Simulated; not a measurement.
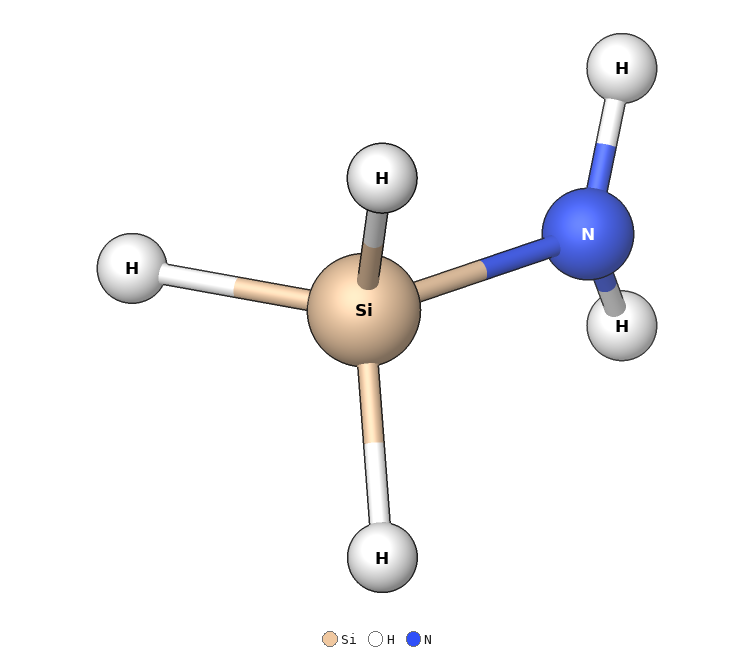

The computed structure is the end point of a PBE0-D4/def2-TZVP optimisation. Properties computed with RKS PBE0-D4/def2-TZVP.

### Give the dipole moment at this level.

1.37 D.

### Estimate the harmonic zero-point energy.

132.0 kJ/mol.

### What is the dispersion correction?

−6.7 kJ/mol.

The PBE0-D4/def2-TZVP vibrational analysis behind this (7 atoms in its input) needed 16 s of wall time on 2 threads of Intel Xeon 6975P-C. The host was shared, so the time is rough. The program was a development build.
